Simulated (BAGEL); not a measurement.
# SiH2 (SMILES [SiH2]), step by step

Aim: a single-point energy (HF/def2-TZVP), then the energy (NEVPT2(2,2)/def2-TZVP), then the energy (CASPT2(2,2)/def2-TZVP) of SiH2. 

The calculation is run with BAGEL 1.2.2.

1 further run of the same task is left out (set aside as unsound or not needed).

## Step 1: The system as given

SiH2 has 3 atoms, charge 0, and is taken as a singlet. SMILES: `[SiH2]`. The Si1–H3 distance was set to 2.441 Å, away from the relaxed value. At this shape a bond of the SMILES string is far longer than usual.

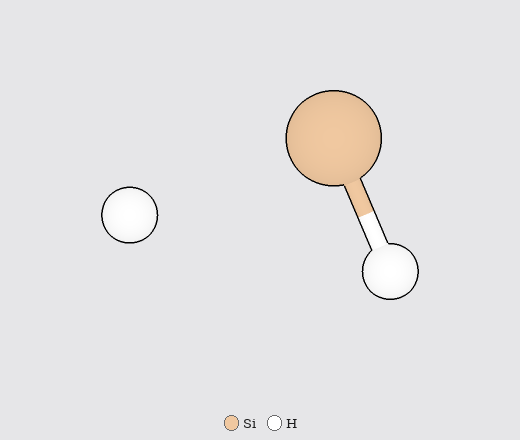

Viewed from a chosen angle; silicon light orange, hydrogen white.

## Step 2: A single-point energy at HF/def2-TZVP (density fitting with svp-jkfit) (run 1)

hf.json reads:

```json
{ "bagel": [

{
  "title": "molecule",
  "basis": "def2-tzvp.json",
  "df_basis": "svp-jkfit",
  "angstrom": "true",
  "geometry": [
    { "atom": "Si", "xyz": [   -0.576462,    1.378098,   -0.156419 ] },
    { "atom": "H", "xyz": [    0.755038,    1.488098,    0.579681 ] },
    { "atom": "H", "xyz": [   -0.349100,   -1.047200,   -0.308900 ] }
  ]
},
{
  "title": "hf"
},
{
  "title": "print",
  "file": "orbitals.molden",
  "orbitals": "true"
}

]}
```

The basis set def2-TZVP is read from a file made from the Basis Set Exchange's data (not shown).

Launch:

```
$ BAGEL_NUM_THREADS=1 BAGEL hf.json > hf.out
```

The log of the run:

```text
* using 1 threads per process

  ===============================================================
  ===============================================================

  *** Geometry ***

  { "atom" : "Si", "xyz" : [     -1.089355,      2.604228,     -0.295589 ] },
  { "atom" : "H", "xyz" : [      1.426815,      2.812098,      1.095438 ] },
  { "atom" : "H", "xyz" : [     -0.659703,     -1.978921,     -0.583736 ] },

  Number of auxiliary basis functions:      164

  Since a DF basis is specified, we compute 2- and 3-index integrals:
    o Being stored without compression. Storage requirement is 0.003 GB

  Number of basis functions:       49
  Number of electrons      :       16

    * METHOD: MOLECULE                             0.03

  *** RHF ***

  === Nuclear Repulsion ===
     8.0743377569

      * DIIS with orbital gradients will be used.

  === RHF iteration (def2-tzvp.json) ===
      0       -289.91238490          0.00922940           0.00
      1       -289.93461179          0.00261235           0.00
      2       -289.93652048          0.00088888           0.00
      3       -289.93686548          0.00020035           0.00
      4       -289.93688447          0.00008779           0.00
      5       -289.93688838          0.00001882           0.00
      6       -289.93688849          0.00000591           0.00
      7       -289.93688850          0.00000096           0.00
      8       -289.93688850          0.00000018           0.00
      9       -289.93688850          0.00000004           0.00
     10       -289.93688850          0.00000001           0.00
     11       -289.93688850          0.00000000           0.00
    * SCF iteration converged.

    * Permanent dipole moment:
           (   -0.001199,    -1.126533,    -0.128869) a.u.

    * METHOD: HF                                   0.08

    * METHOD: PRINT                                0.01

  ===============================================================
```

Run time: 0.63 s. Hardware: 1 thread of AMD EPYC 7R43 (Zen 3), shared host; peak memory 0.14 GiB.

## Step 3: The energy at NEVPT2(2,2)/def2-TZVP (density fitting with svp-jkfit) (run 2)

calc.json reads:

```json
{ "bagel" : [

{
  "title" : "molecule",
  "basis" : "def2-tzvp.json",
  "df_basis" : "svp-jkfit",
  "angstrom" : true,
  "geometry" : [
    { "atom" : "Si", "xyz" : [      -0.576462,       1.378098,      -0.156419 ] },
    { "atom" : "H", "xyz" : [       0.755038,       1.488098,       0.579681 ] },
    { "atom" : "H", "xyz" : [      -0.349100,      -1.047200,      -0.308900 ] }
  ]
},

{ "title" : "hf" },

{ "title" : "casscf", "nstate" : 1, "nact" : 2, "nclosed" : 7, "active" : [8, 10], "maxiter" : 200, "natocc" : true },

{ "title" : "nevpt2", "nstate" : 1, "nact" : 2, "nclosed" : 7, "active" : [8, 10], "maxiter" : 200, "natocc" : true, "ncore" : 5 },

{ "title" : "print", "file" : "orbitals.molden", "orbitals" : true }

]}
```

The basis set def2-TZVP is read from a file made from the Basis Set Exchange's data (not shown).

Launch:

```
$ BAGEL_NUM_THREADS=1 BAGEL calc.json > calc.out
```

The log of the run:

```text
* using 1 threads per process

  ===============================================================
  ===============================================================

  *** Geometry ***

  { "atom" : "Si", "xyz" : [     -1.089355,      2.604228,     -0.295589 ] },
  { "atom" : "H", "xyz" : [      1.426815,      2.812098,      1.095438 ] },
  { "atom" : "H", "xyz" : [     -0.659703,     -1.978921,     -0.583736 ] },

  Number of auxiliary basis functions:      164

  Since a DF basis is specified, we compute 2- and 3-index integrals:
    o Being stored without compression. Storage requirement is 0.003 GB

  Number of basis functions:       49
  Number of electrons      :       16

    * METHOD: MOLECULE                             0.03

  *** RHF ***

  === Nuclear Repulsion ===
     8.0743377569

      * DIIS with orbital gradients will be used.

  === RHF iteration (def2-tzvp.json) ===
      0       -289.91238490          0.00922940           0.00
      1       -289.93461179          0.00261235           0.00
      2       -289.93652048          0.00088888           0.00
      3       -289.93686548          0.00020035           0.00
      4       -289.93688447          0.00008779           0.00
      5       -289.93688838          0.00001882           0.00
      6       -289.93688849          0.00000591           0.00
      7       -289.93688850          0.00000096           0.00
      8       -289.93688850          0.00000018           0.00
      9       -289.93688850          0.00000004           0.00
     10       -289.93688850          0.00000001           0.00
     11       -289.93688850          0.00000000           0.00
    * SCF iteration converged.

    * Permanent dipole moment:
           (   -0.001199,    -1.126533,    -0.128869) a.u.

    * METHOD: HF                                   0.08

  ---------------------------
      CASSCF calculation
  ---------------------------

    ==== Active orbitals : =====
         Orbital 8
         Orbital 10
    ============================

    * nstate   :      1
    * nclosed  :      7
    * nact     :      2
    * nvirt    :     40
  === CASSCF iteration (def2-tzvp.json) ===

    * Using the second-order algorithm

      0  0      -289.95317858     4.85e-03      0.00

      1  0      -289.96920855     4.67e-03      0.02

      2  0      -289.97402875     1.14e-03      0.02

      3  0      -289.97437625     4.89e-04      0.02

      4  0      -289.97441318     1.81e-04      0.02

      5  0      -289.97441737     6.25e-05      0.02

      6  0      -289.97441785     2.13e-05      0.02

      7  0      -289.97441790     7.21e-06      0.02

      8  0      -289.97441791     2.44e-06      0.02

      9  0      -289.97441791     8.27e-07      0.02

     10  0      -289.97441791     2.80e-07      0.02

     11  0      -289.97441791     9.47e-08      0.02

     12  0      -289.97441791     3.21e-08      0.02

     13  0      -289.97441791     1.09e-08      0.02

     14  0      -289.97441791     3.67e-09      0.02

    * Second-order optimization converged. *

     guess   0:   closed 1.                   open ..

  === FCI iteration ===

      0  0      -289.93317923     6.86e-02      0.00
      1  0      -289.97374351     7.85e-03      0.00
      2  0 *    -289.97441791     3.99e-16      0.00

     * ci vector, state   0, <S^2> = 0.0000
       2.     0.9574472022
       .2    -0.2886084804

    * METHOD: CASSCF                               0.31

    * freezing 5 orbitals

  === DF-NEVPT2 calculation ===

    * 3-index integral transformation done
    * assembly done

      NEVPT2 correlation energy:   -0.0830670019      0.01

          (+0)     -0.0520919638
          (+0)'    -0.0068307659
          (+1)     -0.0034277666
          (+1)'    -0.0000000000
          (+2)     -0.0005122229
          (-1)     -0.0162996302
          (-1)'     0.0000000000
          (-2)     -0.0039046525

      NEVPT2 total energy:       -290.0574849137

    * METHOD: NEVPT2                               0.02

    * METHOD: PRINT                                0.01

  ===============================================================
```

Wall time 1 s (1 thread of AMD EPYC 7R43 (Zen 3), shared host); peak memory 0.14 GiB.

## Step 4: The energy at CASPT2(2,2)/def2-TZVP (density fitting with svp-jkfit) (run 3)

input.json reads:

```json
{ "bagel" : [

{
  "title" : "molecule",
  "basis" : "def2-tzvp.json",
  "df_basis" : "svp-jkfit",
  "angstrom" : true,
  "geometry" : [
    { "atom" : "Si", "xyz" : [   -0.576462,    1.378098,   -0.156419 ] },
    { "atom" : "H", "xyz" : [    0.755038,    1.488098,    0.579681 ] },
    { "atom" : "H", "xyz" : [   -0.349100,   -1.047200,   -0.308900 ] }
  ]
},
{ "title" : "hf" },
{ "title" : "casscf", "nstate" : 1, "nact" : 2, "nclosed" : 7, "active" : [8, 10], "maxiter" : 200, "natocc" : true },
{ "title" : "print", "file" : "orbitals.molden", "orbitals" : true },
{ "title" : "smith", "method" : "caspt2", "ms" : true, "xms" : true, "sssr" : true, "shift" : 0.2, "shift_imag" : true, "ncore" : 5 }

]}
```

The basis set def2-TZVP is read from a file made from the Basis Set Exchange's data (not shown).

Launch:

```
$ BAGEL_NUM_THREADS=1 BAGEL input.json > input.out
```

The log of the run:

```text
* using 1 threads per process

  ===============================================================
  ===============================================================

  *** Geometry ***

  { "atom" : "Si", "xyz" : [     -1.089355,      2.604228,     -0.295589 ] },
  { "atom" : "H", "xyz" : [      1.426815,      2.812098,      1.095438 ] },
  { "atom" : "H", "xyz" : [     -0.659703,     -1.978921,     -0.583736 ] },

  Number of auxiliary basis functions:      164

  Since a DF basis is specified, we compute 2- and 3-index integrals:
    o Being stored without compression. Storage requirement is 0.003 GB

  Number of basis functions:       49
  Number of electrons      :       16

    * METHOD: MOLECULE                             0.03

  *** RHF ***

  === Nuclear Repulsion ===
     8.0743377569

      * DIIS with orbital gradients will be used.

[... 6 lines left out ...]
    * SCF iteration converged.
[... 1 line left out ...]
    * Permanent dipole moment:
[... 27 lines left out ...]
    * Second-order optimization converged. *
[... 9 lines left out ...]
     * ci vector, state   0, <S^2> = 0.0000
[... 16 lines left out ...]
    * Zeroth order energy : state  0       -0.5490511943
[... 3 lines left out ...]
      -------------------------------------------  CASPT2 iteration  ---------------------------------------------------
       #      aibj      arbs      arbi      airj      risj      airs      arst      rist         Etot      error   time
      ------------------------------------------------------------------------------------------------------------------

       0  -0.05163  -0.00483  -0.01683  -0.00373  -0.00078  -0.00597  -0.00000   0.00000   -0.0837708  0.0017491   0.01
       1  -0.05168  -0.00485  -0.01686  -0.00378  -0.00082  -0.00614  -0.00000  -0.00000   -0.0841325  0.0003608   0.02
       2  -0.05168  -0.00485  -0.01686  -0.00379  -0.00083  -0.00614  -0.00000  -0.00000   -0.0841487  0.0000693   0.01
       3  -0.05169  -0.00485  -0.01686  -0.00378  -0.00083  -0.00614  -0.00000  -0.00000   -0.0841493  0.0000119   0.02
       4  -0.05169  -0.00485  -0.01686  -0.00378  -0.00083  -0.00614   0.00000  -0.00000   -0.0841494  0.0000019   0.01
       5  -0.05169  -0.00485  -0.01686  -0.00378  -0.00083  -0.00614   0.00000  -0.00000   -0.0841494  0.0000003   0.01

      ------------------------------------------------------------------------------------------------------------------

    * CASPT2 energy : state  0     -290.0598395772
        w/o shift correction       -290.0585672690
        reference weight              0.9546039338

    * METHOD: SMITH                                0.10

  ===============================================================
```

It took 1 s on 1 thread of AMD EPYC 7R43 (Zen 3), shared host; peak memory 0.14 GiB.

## Step 5: Results

| quantity | value |
| --- | --- |
| run 1, HF/def2-TZVP: total energy | -289.93689 Eh |
| run 1, HF/def2-TZVP: dipole moment | 2.88 D |
| run 1, HF/def2-TZVP: HOMO energy | -8.72 eV |
| run 1, HF/def2-TZVP: LUMO energy | -0.43 eV |
| run 1, HF/def2-TZVP: HOMO–LUMO gap | 8.28 eV |
| run 2, NEVPT2(2,2)/def2-TZVP: total energy | -290.05748 Eh |
| run 3, CASPT2(2,2)/def2-TZVP: total energy | -290.05984 Eh |

What this shows: One bond (run 1, HF/def2-TZVP) is far stretched, which a spin-restricted single reference describes badly; a broken-symmetry solution may lie lower.
